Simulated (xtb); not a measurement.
## Geometry relaxation, with input and output: SiSbH3ClF (part 1 of 3)

SiSbH3ClF, SMILES [F][Sb]([SiH3])[Cl], computed with GFN2-xTB, GBSA solvent ch2cl2 (xtb 6.7.1).

The geometry was optimised with GFN2-xTB.

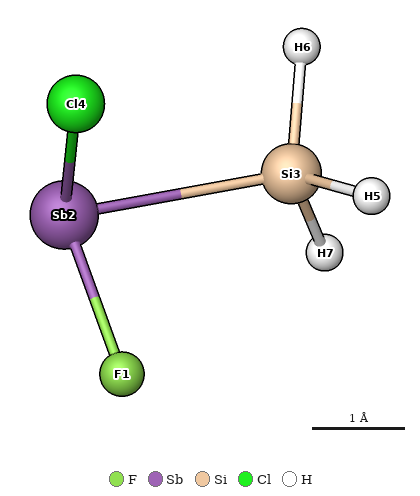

The input geometry (ball-and-stick view, seen at a tilt; atoms are numbered from 1 in the order of the input). Sticks mark near contacts.

### Input file (struc.xyz)
```
7

F     -1.30504500    -1.97378500    -0.38966500
Sb    -1.31229500    -0.50792000     1.02682200
Si     0.32797800     0.78686900    -0.51897400
Cl     0.44493600    -1.47027000     2.28302200
H      1.40932900    -0.06193000    -1.00322100
H      0.87476600     1.90780100     0.24567000
H     -0.43967000     1.31923500    -1.64364300
```

### File input.inp
```
$gbsa
   gbsagrid=normal
$end
```

Run on 1 thread of Intel Xeon @ 2.50GHz (Skylake/Cascade Lake), 189 GiB of memory available, shared host.

Command:
```bash
xtb struc.xyz --gbsa ch2cl2 -o -I input.inp -u 0 -P 1 > out.txt
```

### Output
```
* xtb version 6.7.1
   ID    Z sym.   atoms
    1    9 F      1
    2   51 Sb     2
    3   14 Si     3
    4   17 Cl     4
    5    1 H      5-7

           -------------------------------------------------
          |                Calculation Setup                |
           -------------------------------------------------

          program call               : xtb struc.xyz --gbsa ch2cl2 -o -I input.inp -u 0 -P 1
          coordinate file            : struc.xyz
          omp threads                :                     1

           -------------------------------------------------
          |                 G F N 2 - x T B                 |
           -------------------------------------------------

      * Hamiltonian:
        H0-scaling (s, p, d)           1.850000    2.230000    2.230000
        zeta-weighting                 0.500000
      * Dispersion:
        s8                             2.700000
        a1                             0.520000
        a2                             5.000000
        s9                             5.000000
      * Repulsion:
        kExp                           1.500000    1.000000
        rExp                           1.000000
      * Coulomb:
        alpha                          2.000000
        third order                    shell-resolved
        anisotropic                    true
        a3                             3.000000
        a5                             4.000000
        cn-shift                       1.200000
        cn-exp                         4.000000
        max-rad                        5.000000

      * Solvation model:               GBSA
        Solvent                        ch2cl2
        Parameter file                 internal GFN2-xTB/GBSA
        Dielectric constant                8.9300E+00
        Reference state                gsolv [1 M gas/solution]
        Free energy shift                  4.4408E-03 Eh       2.7867E+00 kcal/mol
        Temperature                        2.9815E+02 K
        Density                            1.3300E+00 kg/L
        Solvent mass                       8.4930E+01 g/mol
        Interaction kernel             Still
        Born radius scaling (c1)           1.4917E+00
        Born radii integrator          GBOBC
        Born offset                        0.0000E+00 a0       0.0000E+00 AA
        H-bond correction              false
        Ion screening                  false
        Surface tension                    1.0000E-05 Eh       1.5569E+01 dyn/cm
        Grid points                               230 per atom

          ...................................................
          :                      SETUP                      :
          :.................................................:
          :  # basis functions                  37          :
          :  # atomic orbitals                  34          :
          :  # shells                           14          :
          :  # electrons                        26          :
          :  max. iterations                   250          :
          :  Hamiltonian                  GFN2-xTB          :
          :  restarted?                      false          :
          :  GBSA solvation                   true          :
          :  PC potential                    false          :
          :  electronic temp.          300.0000000     K    :
          :  accuracy                    1.0000000          :
          :  -> integral cutoff          0.2500000E+02      :
          :  -> integral neglect         0.1000000E-07      :
          :  -> SCF convergence          0.1000000E-05 Eh   :
          :  -> wf. convergence          0.1000000E-03 e    :
          :  Broyden damping             0.4000000          :
          :  net charge                          0          :
          :  unpaired electrons                  0          :
          ...................................................

 iter      E             dE          RMSdq      gap      omega  full diag
   1    -14.8088774 -0.148089E+02  0.129E+01    2.71       0.0  T
   2    -14.8849543 -0.760768E-01  0.466E+00    3.15       1.0  T
   3    -14.8867266 -0.177236E-02  0.536E+00    2.93       1.0  T
   4    -14.9112002 -0.244735E-01  0.179E+00    3.09       1.0  T
   5    -14.9105087  0.691467E-03  0.131E+00    3.08       1.0  T
   6    -14.9115297 -0.102099E-02  0.551E-01    3.12       1.0  T
   7    -14.9115440 -0.143203E-04  0.360E-01    3.12       1.0  T
   8    -14.9115972 -0.532370E-04  0.125E-01    3.13       1.0  T
   9    -14.9116117 -0.144239E-04  0.539E-02    3.13       1.0  T
  10    -14.9116173 -0.558682E-05  0.213E-02    3.14       1.8  T
  11    -14.9116179 -0.681756E-06  0.125E-02    3.14       3.0  T
  12    -14.9116181 -0.147223E-06  0.527E-03    3.14       7.2  T
  13    -14.9116181 -0.452203E-07  0.207E-03    3.14      18.2  T
  14    -14.9116181 -0.825691E-08  0.114E-03    3.14      33.2  T
  15    -14.9116181 -0.880410E-09  0.852E-04    3.14      44.4  T
  16    -14.9116181 -0.252863E-09  0.222E-04    3.14     170.3  T

   *** convergence criteria satisfied after 16 iterations ***

         #    Occupation            Energy/Eh            Energy/eV
      -------------------------------------------------------------
         1        2.0000           -1.0651912             -28.9853
       ...           ...                  ...                  ...
         7        2.0000           -0.4843076             -13.1787
         8        2.0000           -0.4561206             -12.4117
         9        2.0000           -0.4506439             -12.2626
        10        2.0000           -0.4470390             -12.1645
        11        2.0000           -0.4459052             -12.1337
        12        2.0000           -0.4440401             -12.0829
        13        2.0000           -0.3764522             -10.2438 (HOMO)
        14                         -0.2611685              -7.1068 (LUMO)
        15                         -0.2531541              -6.8887
        16                         -0.2163407              -5.8869
        17                         -0.2037348              -5.5439
        18                         -0.1984993              -5.4014
       ...                                ...                  ...
        34                          0.8628373              23.4790
      -------------------------------------------------------------
                  HL-Gap            0.1152837 Eh            3.1370 eV
             Fermi-level           -0.3188103 Eh           -8.6753 eV

 SCC (total)                   0 d,  0 h,  0 min,  0.020 sec
 SCC setup                      ...        0 min,  0.000 sec (  1.803%)
 Dispersion                     ...        0 min,  0.000 sec (  0.386%)
 classical contributions        ...        0 min,  0.000 sec (  0.120%)
 integral evaluation            ...        0 min,  0.003 sec ( 12.464%)
 iterations                     ...        0 min,  0.012 sec ( 57.999%)
 molecular gradient             ...        0 min,  0.005 sec ( 25.769%)
 printout                       ...        0 min,  0.000 sec (  1.268%)

         :::::::::::::::::::::::::::::::::::::::::::::::::::::
         ::                     SUMMARY                     ::
         :::::::::::::::::::::::::::::::::::::::::::::::::::::
         :: total energy             -14.879479233993 Eh    ::
         :: total w/o Gsasa/hb       -14.874279761836 Eh    ::
         :: gradient norm              0.016242440264 Eh/a0 ::
         :: HOMO-LUMO gap              3.137028592563 eV    ::
         ::.................................................::
         :: SCC energy               -14.911614517094 Eh    ::
         :: -> isotropic ES            0.076834743357 Eh    ::
         :: -> anisotropic ES         -0.008770959162 Eh    ::
         :: -> anisotropic XC         -0.003289611263 Eh    ::
         :: -> dispersion             -0.005195730950 Eh    ::
         :: -> Gsolv                  -0.020453191734 Eh    ::
         ::    -> Gelec               -0.015253719578 Eh    ::
         ::    -> Gsasa               -0.009640301330 Eh    ::
         ::    -> Ghb                  0.000000000000 Eh    ::
         ::    -> Gshift               0.004440829173 Eh    ::
         :: repulsion energy           0.032135283102 Eh    ::
         :: add. restraining           0.000000000000 Eh    ::
         :: total charge               0.000000000000 e     ::
         :::::::::::::::::::::::::::::::::::::::::::::::::::::

      -----------------------------------------------------------
     |                   =====================                   |
     |                        A N C O P T                        |
     |                   =====================                   |
     |               Approximate Normal Coordinate               |
     |                Rational Function Optimizer                |
      -----------------------------------------------------------
      -----------------------------------------------------------
     |                   =====================                   |
     |                        A N C O P T                        |
     |                   =====================                   |
     |               Approximate Normal Coordinate               |
     |                Rational Function Optimizer                |
      -----------------------------------------------------------

          ...................................................
          :                      SETUP                      :
          :.................................................:
          :   optimization level            normal          :
          :   max. optcycles                   200          :
          :   ANC micro-cycles                  20          :
          :   degrees of freedom                15          :
          :.................................................:
          :   RF solver                   davidson          :
          :   write xtbopt.log                true          :
          :   linear?                        false          :
          :   energy convergence         0.5000000E-05 Eh   :
          :   grad. convergence          0.1000000E-02 Eh/α :
          :   maxmium RF displ.          1.0000000          :
          :   Hlow (freq-cutoff)         0.1000000E-01      :
          :   Hmax (freq-cutoff)         5.0000000          :
          :   S6 in model hess.         20.0000000          :
          ...................................................

generating ANC from exact Hessian ...
Using Lindh-Hessian (1995)
 Shifting diagonal of input Hessian by    1.0361953325910342E-002
 Lowest  eigenvalues of input Hessian
    0.010000    0.000000    0.000000    0.000000    0.000000    0.000000
    0.000000    0.010785    0.011157    0.011409    0.011720    0.012819
    0.022390    0.034177    0.034661    0.044946    0.088438    0.331452
 Highest eigenvalues
    0.044946    0.088438    0.331452    0.348906    0.590853    0.606877

........................................................................
.............................. CYCLE    1 ..............................
........................................................................

 iter      E             dE          RMSdq      gap      omega  full diag
   1    -14.9116181 -0.149116E+02  0.271E-05    3.14       0.0  T
   2    -14.9116181 -0.257572E-12  0.201E-05    3.14    1877.8  T
   3    -14.9116181 -0.614619E-12  0.112E-05    3.14    3382.5  T
     SCC iter.                  ...        0 min,  0.003 sec
     gradient                   ...        0 min,  0.006 sec
 * total energy  :   -14.8794792 Eh     change       -0.1100329E-09 Eh
   gradient norm :     0.0162419 Eh/α   predicted     0.0000000E+00 (-100.00%)
   displ. norm   :     0.2181176 α      lambda       -0.2314096E-02
   maximum displ.:     0.1221291 α      in ANC's #10, #11, #4, ...

........................................................................
.............................. CYCLE    2 ..............................
........................................................................

 iter      E             dE          RMSdq      gap      omega  full diag
   1    -14.9097108 -0.149097E+02  0.151E+00    2.78       0.0  T
   2    -14.9097883 -0.775045E-04  0.844E-01    2.82       1.0  T
   3    -14.9095659  0.222375E-03  0.490E-01    2.81       1.0  T
   4    -14.9098235 -0.257594E-03  0.112E-01    2.84       1.0  T
   5    -14.9098296 -0.609362E-05  0.107E-01    2.83       1.0  T
   6    -14.9098349 -0.537278E-05  0.478E-02    2.83       1.0  T
   7    -14.9098361 -0.113288E-05  0.151E-02    2.84       2.5  T
   8    -14.9098363 -0.186322E-06  0.570E-03    2.84       6.6  T
   9    -14.9098363 -0.689987E-07  0.353E-03    2.84      10.7  T
  10    -14.9098364 -0.138966E-07  0.103E-03    2.84      36.5  T
  11    -14.9098364 -0.167061E-08  0.501E-04    2.84      75.5  T
  12    -14.9098364 -0.320885E-09  0.272E-04    2.84     139.1  T
     SCC iter.                  ...        0 min,  0.008 sec
     gradient                   ...        0 min,  0.005 sec
 * total energy  :   -14.8799508 Eh     change       -0.4715513E-03 Eh
   gradient norm :     0.0109756 Eh/α   predicted    -0.1212092E-02 ( 157.04%)
   displ. norm   :     0.1055323 α      lambda       -0.8381594E-03
   maximum displ.:     0.0527846 α      in ANC's #6, #10, #7, ...

........................................................................
.............................. CYCLE    3 ..............................
........................................................................

 iter      E             dE          RMSdq      gap      omega  full diag
   1    -14.9108161 -0.149108E+02  0.637E-01    2.92       0.0  T
   2    -14.9108324 -0.163365E-04  0.409E-01    2.92       1.0  T
   3    -14.9108323  0.124939E-06  0.138E-01    2.91       1.0  T
   4    -14.9108194  0.128720E-04  0.126E-01    2.91       1.0  T
   5    -14.9108392 -0.198173E-04  0.425E-02    2.91       1.0  T
   6    -14.9108392  0.251884E-07  0.415E-02    2.91       1.0  T
   7    -14.9108397 -0.525166E-06  0.124E-02    2.91       3.1  T
   8    -14.9108398 -0.118191E-06  0.275E-03    2.91      13.7  T
   9    -14.9108399 -0.134884E-07  0.207E-03    2.91      18.3  T
  10    -14.9108399 -0.876661E-08  0.653E-04    2.91      57.8  T
  11    -14.9108399 -0.829763E-09  0.116E-04    2.91     326.6  T
     SCC iter.                  ...        0 min,  0.008 sec
     gradient                   ...        0 min,  0.005 sec
 * total energy  :   -14.8803101 Eh     change       -0.3593539E-03 Eh
   gradient norm :     0.0050865 Eh/α   predicted    -0.4237462E-03 (  17.92%)
   displ. norm   :     0.1050914 α      lambda       -0.3648307E-03
   maximum displ.:     0.0805982 α      in ANC's #7, #4, #11, ...

........................................................................
.............................. CYCLE    4 ..............................
........................................................................

 iter      E             dE          RMSdq      gap      omega  full diag
   1    -14.9109354 -0.149109E+02  0.493E-01    2.93       0.0  T
   2    -14.9109490 -0.135704E-04  0.302E-01    2.93       1.0  T
   3    -14.9109279  0.210233E-04  0.152E-01    2.94       1.0  T
   4    -14.9109529 -0.249360E-04  0.702E-02    2.93       1.0  T
   5    -14.9109574 -0.451628E-05  0.243E-02    2.93       1.6  T
   6    -14.9109577 -0.328951E-06  0.188E-02    2.93       2.0  T
   7    -14.9109581 -0.360865E-06  0.968E-03    2.93       3.9  T
   8    -14.9109582 -0.131732E-06  0.760E-03    2.93       5.0  T
   9    -14.9109582 -0.294250E-07  0.501E-03    2.93       7.5  T
  10    -14.9109583 -0.111191E-07  0.944E-04    2.93      40.1  T
  11    -14.9109583 -0.669253E-09  0.211E-04    2.93     179.4  T
     SCC iter.                  ...        0 min,  0.008 sec
     gradient                   ...        0 min,  0.005 sec
 * total energy  :   -14.8803108 Eh     change       -0.7071430E-06 Eh
   gradient norm :     0.0060297 Eh/α   predicted    -0.1844301E-03 (*******%)
   displ. norm   :     0.0446217 α      lambda       -0.2293341E-03
   maximum displ.:     0.0298566 α      in ANC's #11, #7, #5, ...

........................................................................
.............................. CYCLE    5 ..............................
........................................................................

 iter      E             dE          RMSdq      gap      omega  full diag
   1    -14.9109724 -0.149110E+02  0.247E-01    2.89       0.0  T
   2    -14.9109809 -0.849932E-05  0.154E-01    2.89       1.0  T
   3    -14.9109811 -0.205035E-06  0.514E-02    2.90       1.0  T
   4    -14.9109801  0.100790E-05  0.417E-02    2.89       1.0  T
   5    -14.9109829 -0.287185E-05  0.181E-02    2.90       2.1  T
   6    -14.9109831 -0.216646E-06  0.128E-02    2.90       2.9  T
   7    -14.9109834 -0.236621E-06  0.964E-03    2.90       3.9  T
   8    -14.9109835 -0.102527E-06  0.317E-03    2.90      11.9  T
   9    -14.9109835 -0.467067E-08  0.139E-03    2.90      27.2  T
  10    -14.9109835 -0.200226E-09  0.443E-04    2.90      85.3  T
  11    -14.9109835 -0.112740E-09  0.903E-05    2.90     418.7  T
     SCC iter.                  ...        0 min,  0.008 sec
     gradient                   ...        0 min,  0.005 sec
 * total energy  :   -14.8804208 Eh     change       -0.1099563E-03 Eh
   gradient norm :     0.0011333 Eh/α   predicted    -0.1148969E-03 (   4.49%)
   displ. norm   :     0.0458895 α      lambda       -0.2202648E-04
   maximum displ.:     0.0293327 α      in ANC's #6, #7, #10, ...
```

Timing: the xtb run behind this (7 atoms in its input) took 0.24 s on one thread of Intel Xeon at 2.5 GHz (Skylake/Cascade Lake). The machine was shared with other jobs, which can slow a run.
